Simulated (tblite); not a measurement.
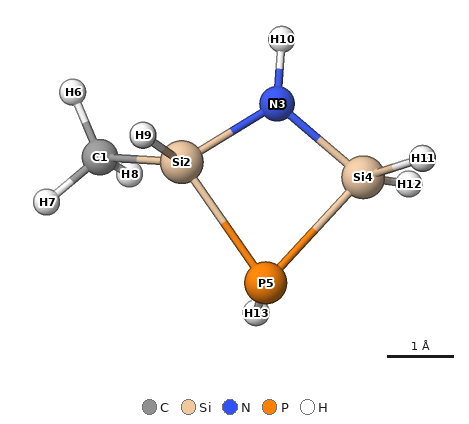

*The input geometry (ball-and-stick view, seen at a tilt; atoms are numbered from 1 in the order of the input).*

Bond lengths as drawn: C–H 1.08 to 1.09 Å, C–Si 1.90 Å, H–N 1.01 Å, H–P 1.38 Å, H–Si 1.46 to 1.47 Å, N–Si 1.74 Å and P–Si 2.26 to 2.27 Å.

## Run report: CH8NPSi2, geometry relaxation (part 1 of 2)

The run: geometry relaxation of CH8NPSi2, SMILES C[Si@@H]1N[SiH2][P@@H]1. Method and program: GFN1-xTB, R-SCC (tblite 0.8.0).

The geometry comes from this level: GFN2-xTB.

Input file (run.py)
```python
"""GFN1-xTB geometry optimisation"""
import json
import numpy as np
from tblite.interface import Calculator
from tblite.interface import symbols_to_numbers
from scipy.optimize import minimize

symbols = list(map(str, np.loadtxt("input.xyz", skiprows=2, usecols=0, dtype=str, ndmin=1)))
numbers = np.array(symbols_to_numbers(symbols))
positions = np.loadtxt("input.xyz", skiprows=2, usecols=(1, 2, 3), ndmin=2) / 0.5291772

calc = Calculator("GFN1-xTB", numbers, positions, charge=0, uhf=0)
calc.set("verbosity", 0)
calc.set("accuracy", 0.01)
last, frames, energies, grads = [None], [], [], []

def fun(x):
    calc.update(x.reshape(-1, 3))
    last[0] = calc.singlepoint(last[0])
    return float(last[0].get('energy')), last[0].get('gradient').ravel()

def show(x):
    e, g = fun(x)
    frames.append(x.reshape(-1, 3).tolist())
    energies.append(e)
    grads.append(g.reshape(-1, 3).tolist())
    print(f"{len(energies) - 1:4d} {e:16.9f} {np.abs(g).max():12.3e} {np.linalg.norm(g):12.3e}")

print("step      energy/Eh       max grad     grad norm")
show(positions.ravel())
opt = minimize(fun, positions.ravel(), jac=True, method="BFGS", callback=show, options={"gtol": 3e-05, "maxiter": 500})
print("converged:", opt.success, "-", opt.message)
fun(opt.x)
sp = last[0]
final = opt.x.reshape(-1, 3)
print("final geometry (angstrom)")
for s, p in zip(symbols, final * 0.529177210903):
    print(f"{s:<2} {p[0]:12.6f} {p[1]:12.6f} {p[2]:12.6f}")
print(f"Total energy: {sp.get('energy') * 627.5095:.8f} kcal/mol")
eps = np.atleast_2d(sp.get("orbital-energies")) * 27.211386
occ = np.atleast_2d(sp.get("orbital-occupations"))
filled = occ.sum(axis=0) if eps.shape[0] == 1 else occ[0]
homo = np.nonzero(filled > 0.5)[0].max()
print("  MO   occupation   energy/eV")
for i in range(max(0, homo - 4), min(eps.shape[1], homo + 5)):
    print(f"{i + 1:4d} {filled[i]:10.4f} {eps[0, i]:12.4f}")
mu = sp.get("dipole") * 2.541746
print(f"Dipole moment: {np.linalg.norm(mu):.4f} D, components " + " ".join(f"{c:.4f}" for c in mu))
q = sp.get("charges")
print("Charges:", " ".join(f"{s}{i + 1}={c:+.4f}" for i, (s, c) in enumerate(zip(symbols, q))))
out = {k: np.asarray(sp.get(k)).tolist() for k in ("energy", "gradient", "charges", "dipole", "orbital-energies", "orbital-occupations")}
out.update(symbols=symbols, positions=(positions * 0.529177210903).tolist(), final=final.tolist(), frames=frames, step_energies=energies, grads=grads, success=bool(opt.success))
json.dump(out, open("results.json", "w"))
```

File input.xyz
```
13
start geometry
C     -0.451750     1.605780     1.304190
Si     0.053870    -0.178040     0.900540
N      1.162430    -0.286300    -0.442420
Si     0.402410    -1.271780    -1.656360
P     -1.368590    -1.499000    -0.273320
H      0.386820     2.152480     1.722710
H     -1.252610     1.617680     2.036050
H     -0.794560     2.138420     0.422100
H      0.580660    -0.877040     2.078660
H      2.082420     0.120230    -0.495180
H      1.113020    -2.528960    -1.878100
H      0.193550    -0.525250    -2.896830
H     -2.107660    -0.468210    -0.822040
```

Machine: 1 thread of Intel Xeon @ 2.50GHz (Skylake/Cascade Lake), 189 GiB of memory available, shared host.

Run as:
```bash
python run.py
```

The program's output
```
step      energy/Eh       max grad     grad norm
   0    -16.030583379    2.774e-02    4.490e-02
   1    -16.032216917    1.425e-02    3.230e-02
   2    -16.034534169    1.624e-02    2.658e-02
   3    -16.035760052    1.119e-02    2.396e-02
   4    -16.036433488    8.529e-03    1.894e-02
   5    -16.036988822    5.624e-03    1.225e-02
   6    -16.037201209    3.946e-03    9.118e-03
   7    -16.037313746    3.669e-03    7.462e-03
   8    -16.037403763    4.061e-03    6.916e-03
   9    -16.037494940    3.843e-03    7.161e-03
  10    -16.037580772    3.928e-03    6.750e-03
  11    -16.037643308    2.718e-03    5.525e-03
  12    -16.037688595    2.127e-03    4.883e-03
  13    -16.037732735    1.946e-03    5.096e-03
  14    -16.037779591    1.774e-03    5.332e-03
  15    -16.037824072    2.084e-03    4.950e-03
  16    -16.037862877    1.843e-03    4.523e-03
  17    -16.037900919    2.317e-03    4.829e-03
  18    -16.037947067    2.092e-03    5.636e-03
  19    -16.038003480    2.474e-03    6.074e-03
  20    -16.038060431    2.372e-03    5.625e-03
  21    -16.038109422    2.236e-03    4.950e-03
  22    -16.038151774    1.809e-03    4.784e-03
  23    -16.038192918    2.011e-03    4.940e-03
  24    -16.038237440    2.275e-03    4.997e-03
  25    -16.038283986    2.498e-03    4.786e-03
  26    -16.038325442    1.813e-03    4.417e-03
  27    -16.038358885    1.618e-03    3.945e-03
  28    -16.038384887    1.470e-03    3.318e-03
  29    -16.038402576    1.308e-03    2.976e-03
  30    -16.038418949    1.536e-03    3.155e-03
  31    -16.038442147    1.443e-03    3.789e-03
  32    -16.038473266    1.900e-03    4.322e-03
  33    -16.038506525    1.904e-03    3.980e-03
  34    -16.038531104    1.322e-03    2.912e-03
  35    -16.038543905    8.550e-04    2.252e-03
  36    -16.038552265    8.622e-04    2.146e-03
  37    -16.038562065    1.082e-03    2.350e-03
  38    -16.038574086    1.350e-03    2.657e-03
  39    -16.038587759    1.074e-03    2.797e-03
  40    -16.038601741    1.279e-03    2.735e-03
  41    -16.038615956    1.109e-03    2.726e-03
  42    -16.038631182    1.494e-03    2.950e-03
  43    -16.038648636    1.811e-03    3.291e-03
  44    -16.038669261    1.553e-03    3.556e-03
  45    -16.038693506    1.438e-03    3.763e-03
  46    -16.038722341    1.820e-03    4.130e-03
  47    -16.038758021    2.004e-03    4.663e-03
  48    -16.038800162    2.418e-03    4.872e-03
  49    -16.038840211    1.798e-03    4.315e-03
  50    -16.038869574    1.422e-03    3.519e-03
  51    -16.038890615    1.286e-03    3.144e-03
  52    -16.038908628    1.041e-03    3.051e-03
  53    -16.038924972    1.413e-03    2.922e-03
  54    -16.038939697    1.459e-03    2.771e-03
  55    -16.038953815    1.317e-03    2.827e-03
  56    -16.038967928    1.354e-03    2.943e-03
  57    -16.038980372    1.193e-03    2.705e-03
  58    -16.038989907    7.065e-04    2.024e-03
  59    -16.038995996    6.331e-04    1.591e-03
  60    -16.039000452    6.396e-04    1.707e-03
  61    -16.039007359    8.327e-04    2.095e-03
  62    -16.039017439    1.004e-03    2.420e-03
  63    -16.039028343    1.009e-03    2.214e-03
  64    -16.039035914    6.550e-04    1.515e-03
  65    -16.039039167    3.423e-04    9.768e-04
  66    -16.039040510    3.193e-04    7.485e-04
  67    -16.039041451    3.343e-04    6.678e-04
  68    -16.039042421    3.224e-04    7.007e-04
  69    -16.039043451    2.840e-04    7.600e-04
  70    -16.039044552    2.349e-04    7.580e-04
  71    -16.039045678    2.578e-04    7.049e-04
  72    -16.039046789    2.845e-04    7.051e-04
  73    -16.039047865    3.435e-04    7.651e-04
  74    -16.039048978    3.477e-04    7.929e-04
  75    -16.039050254    2.858e-04    7.601e-04
  76    -16.039051641    3.384e-04    6.836e-04
  77    -16.039052784    2.866e-04    6.054e-04
  78    -16.039053465    1.772e-04    5.086e-04
  79    -16.039053859    1.487e-04    4.322e-04
  80    -16.039054230    1.278e-04    4.404e-04
  81    -16.039054794    2.010e-04    5.603e-04
  82    -16.039055631    2.608e-04    7.042e-04
  83    -16.039056560    2.608e-04    6.828e-04
  84    -16.039057190    1.851e-04    4.581e-04
  85    -16.039057477    1.160e-04    3.171e-04
  86    -16.039057655    1.203e-04    3.308e-04
  87    -16.039057912    1.870e-04    4.192e-04
  88    -16.039058321    2.245e-04    5.216e-04
  89    -16.039058937    2.401e-04    5.645e-04
  90    -16.039059544    2.184e-04    4.593e-04
  91    -16.039059873    1.106e-04    3.027e-04
  92    -16.039060025    9.557e-05    2.522e-04
  93    -16.039060139    9.531e-05    2.758e-04
  94    -16.039060327    1.387e-04    3.380e-04
  95    -16.039060644    1.747e-04    4.226e-04
  96    -16.039061158    2.012e-04    5.024e-04
  97    -16.039061863    2.056e-04    5.041e-04
  98    -16.039062246    1.588e-04    3.581e-04
  99    -16.039062449    1.129e-04    2.044e-04
 100    -16.039062515    7.714e-05    1.773e-04
 101    -16.039062574    6.364e-05    1.709e-04
 102    -16.039062643    6.113e-05    1.506e-04
 103    -16.039062694    4.146e-05    1.119e-04
 104    -16.039062718    4.205e-05    9.066e-05
 105    -16.039062732    4.671e-05    9.192e-05
 106    -16.039062753    4.865e-05    1.066e-04
 107    -16.039062788    6.094e-05    1.252e-04
 108    -16.039062840    6.397e-05    1.307e-04
 109    -16.039062882    3.760e-05    9.799e-05
 110    -16.039062899    2.328e-05    6.260e-05
converged: True - Optimization terminated successfully.
final geometry (angstrom)
C     -0.433050     1.619407     1.214704
Si     0.033960    -0.210633     0.862414
N      1.322772    -0.420588    -0.337331
Si     0.362589    -1.146131    -1.627916
P     -1.326357    -1.625538    -0.239943
H      0.412477     2.187149     1.620729
H     -1.238153     1.711713     1.952408
H     -0.769547     2.166872     0.327311
H      0.486726    -0.748159     2.141368
H      2.287450    -0.124651    -0.318362
H      1.035799    -2.329843    -2.146120
H      0.206081    -0.254997    -2.770520
H     -2.380737    -0.824591    -0.678743
Total energy: -10064.66434017 kcal/mol
  MO   occupation   energy/eV
  11     2.0000     -11.9509
  12     2.0000     -11.8672
  13     2.0000     -10.9249
  14     2.0000     -10.8463
  15     2.0000     -10.4149
  16     0.0000      -5.3749
  17     0.0000      -4.8576
  18     0.0000      -4.6982
  19     0.0000      -4.0540
Dipole moment: 2.2466 D, components 0.4883 2.1915 -0.0785
Charges: C1=-0.1922 Si2=+0.3082 N3=-0.4551 Si4=+0.2888 P5=-0.1019 H6=+0.0448 H7=+0.0396 H8=+0.0419 H9=-0.0724 H10=+0.2113 H11=-0.0769 H12=-0.0762 H13=+0.0401
```

Trajectory as extended XYZ (Å, eV, eV/Å), 17 of the 111 frames kept, from step=0 to step=110
```
13
Properties=species:S:1:pos:R:3:forces:R:3 step=0 energy=-436.21440
C    -0.4517    1.6058    1.3042    0.1780  -0.4417   0.0618
Si    0.0539   -0.1780    0.9005   -0.5409  -0.7681  -0.1942
N     1.1624   -0.2863   -0.4424    1.4265   0.4425  -0.0830
Si    0.4024   -1.2718   -1.6564   -0.7998  -0.1629   0.1729
P    -1.3686   -1.4990   -0.2733   -0.1896  -0.4825   0.1435
H     0.3868    2.1525    1.7227    0.1444   0.3454   0.1480
H    -1.2526    1.6177    2.0360   -0.2307   0.2149   0.2178
H    -0.7946    2.1384    0.4221   -0.0980   0.2247  -0.1314
H     0.5807   -0.8770    2.0787   -0.0142   0.2865  -0.0686
H     2.0824    0.1202   -0.4952    0.2759   0.1174   0.0086
H     1.1130   -2.5290   -1.8781    0.0089   0.2235  -0.1724
H     0.1935   -0.5252   -2.8968    0.2147  -0.2275   0.0440
H    -2.1077   -0.4682   -0.8220   -0.3752   0.2276  -0.1470
13
Properties=species:S:1:pos:R:3:forces:R:3 step=7 energy=-436.39754
C    -0.4472    1.5798    1.3098    0.0088  -0.1046  -0.0342
Si    0.0372   -0.2313    0.8497   -0.0310   0.0927   0.0042
N     1.2493   -0.2798   -0.4457    0.1068   0.0320   0.0594
Si    0.3589   -1.2645   -1.6096   -0.0109   0.0248   0.0334
P    -1.4368   -1.5437   -0.2744    0.1887   0.0666   0.0092
H     0.3801    2.1644    1.7274    0.0519  -0.0738   0.0120
H    -1.2559    1.6420    2.0442   -0.0231  -0.0399   0.0419
H    -0.7935    2.1428    0.4379   -0.0368   0.0369  -0.0666
H     0.5754   -0.8399    2.0687   -0.0345   0.0573  -0.0803
H     2.1623    0.1511   -0.4971   -0.0282  -0.0691   0.0023
H     1.1004   -2.4865   -1.9029   -0.0357   0.0249  -0.0205
H     0.2183   -0.5648   -2.8837   -0.0006  -0.0478   0.0528
H    -2.1487   -0.4697   -0.8244   -0.1555   0.0002  -0.0135
13
Properties=species:S:1:pos:R:3:forces:R:3 step=14 energy=-436.41021
C    -0.4549    1.5809    1.3035    0.0440  -0.0905  -0.0133
Si    0.0368   -0.2150    0.8385    0.0453   0.0912  -0.0176
N     1.2728   -0.2811   -0.4341    0.0773   0.0212  -0.0438
Si    0.3672   -1.2530   -1.5991    0.0307   0.0236  -0.0179
P    -1.4228   -1.5247   -0.2723   -0.0427  -0.0679  -0.0120
H     0.3891    2.1370    1.7263   -0.0053   0.0410  -0.0025
H    -1.2555    1.6291    2.0486   -0.0126   0.0152  -0.0002
H    -0.8011    2.1500    0.4348   -0.0230   0.0768   0.0167
H     0.5661   -0.8204    2.0525    0.0044  -0.0124   0.0487
H     2.1907    0.1404   -0.4933   -0.0735  -0.0869   0.0463
H     1.0892   -2.4790   -1.9098    0.0008  -0.0307   0.0206
H     0.2200   -0.5737   -2.8757    0.0008   0.0626  -0.0387
H    -2.1976   -0.4905   -0.8202   -0.0464  -0.0432   0.0137
13
Properties=species:S:1:pos:R:3:forces:R:3 step=21 energy=-436.41919
C    -0.4533    1.5866    1.2936    0.0041   0.0677   0.0200
Si    0.0500   -0.2010    0.8215   -0.0963   0.0112   0.0274
N     1.2905   -0.2882   -0.4403    0.0191  -0.0316   0.0121
Si    0.3717   -1.2395   -1.6141    0.0167   0.0080  -0.0204
P    -1.4070   -1.5312   -0.2778   -0.0506   0.0452  -0.0287
H     0.3897    2.1392    1.7236    0.0109   0.0352   0.0256
H    -1.2503    1.6197    2.0445    0.0100  -0.0251   0.0315
H    -0.8135    2.1909    0.4547    0.0103  -0.0123  -0.0509
H     0.5565   -0.8022    2.0531   -0.0020   0.0175  -0.0285
H     2.2237    0.0973   -0.4659   -0.0204  -0.0498  -0.0214
H     1.0780   -2.4845   -1.9023   -0.0287   0.0554  -0.0333
H     0.2271   -0.5434   -2.8856    0.0398  -0.0063   0.0083
H    -2.2630   -0.5436   -0.8050    0.0871  -0.1150   0.0582
13
Properties=species:S:1:pos:R:3:forces:R:3 step=28 energy=-436.42669
C    -0.4483    1.6114    1.2903   -0.0121   0.0285   0.0143
Si    0.0365   -0.1800    0.8083    0.0432  -0.0347   0.0466
N     1.2978   -0.3126   -0.4321   -0.0282  -0.0033   0.0208
Si    0.3739   -1.2186   -1.6293   -0.0261  -0.0468  -0.0335
P    -1.3860   -1.5489   -0.2828    0.0053   0.0289   0.0399
H     0.3903    2.1648    1.7313   -0.0203  -0.0151  -0.0216
H    -1.2391    1.6095    2.0508    0.0046   0.0495  -0.0223
H    -0.8190    2.2250    0.4609    0.0065  -0.0282   0.0264
H     0.5435   -0.7768    2.0423   -0.0239   0.0159  -0.0018
H     2.2452    0.0319   -0.4471    0.0334   0.0137   0.0061
H     1.0584   -2.4720   -1.9169    0.0127   0.0032  -0.0756
H     0.2546   -0.5118   -2.8968    0.0181   0.0081   0.0144
H    -2.3078   -0.6219   -0.7788   -0.0133  -0.0197  -0.0136
13
Properties=species:S:1:pos:R:3:forces:R:3 step=34 energy=-436.43066
C    -0.4475    1.6226    1.2930   -0.0059   0.0132  -0.0093
Si    0.0401   -0.1692    0.8140   -0.0139  -0.0182  -0.0442
N     1.2979   -0.3306   -0.4245    0.0033  -0.0249  -0.0166
Si    0.3693   -1.2207   -1.6390    0.0292   0.0350   0.0422
P    -1.3736   -1.5505   -0.2676    0.0326  -0.0296  -0.0371
H     0.3895    2.1785    1.7300    0.0236   0.0081  -0.0040
H    -1.2380    1.6294    2.0522   -0.0131   0.0093   0.0109
H    -0.8204    2.2319    0.4638    0.0018   0.0061  -0.0333
H     0.5307   -0.7630    2.0497    0.0191  -0.0210   0.0680
H     2.2528   -0.0021   -0.4363   -0.0223  -0.0022   0.0029
H     1.0551   -2.4650   -1.9666   -0.0072   0.0016  -0.0159
H     0.2777   -0.4900   -2.8972   -0.0322   0.0132   0.0404
H    -2.3334   -0.6712   -0.7714   -0.0150   0.0093  -0.0039
13
Properties=species:S:1:pos:R:3:forces:R:3 step=41 energy=-436.43297
C    -0.4475    1.6295    1.2904    0.0166  -0.0570  -0.0271
Si    0.0382   -0.1744    0.8229   -0.0286   0.0163  -0.0355
N     1.3000   -0.3453   -0.4140    0.0155  -0.0041   0.0141
Si    0.3750   -1.2193   -1.6391   -0.0191   0.0253   0.0342
P    -1.3651   -1.5636   -0.2732   -0.0047   0.0288   0.0297
H     0.3934    2.1858    1.7220   -0.0014  -0.0130  -0.0209
H    -1.2381    1.6484    2.0505    0.0124  -0.0010  -0.0219
H    -0.8168    2.2318    0.4531    0.0113  -0.0129  -0.0022
H     0.5265   -0.7590    2.0693   -0.0092   0.0030  -0.0052
H     2.2538   -0.0135   -0.4302   -0.0197  -0.0055   0.0263
H     1.0513   -2.4584   -2.0022    0.0119  -0.0008   0.0124
H     0.2717   -0.4682   -2.8803   -0.0243   0.0481  -0.0165
H    -2.3423   -0.6938   -0.7692    0.0394  -0.0270   0.0127
```

Cost: the tblite run behind this (13 atoms in its input) took 5.4 s (wall time) on one thread of Intel Xeon at 2.5 GHz (Skylake/Cascade Lake). The machine was shared with other jobs.
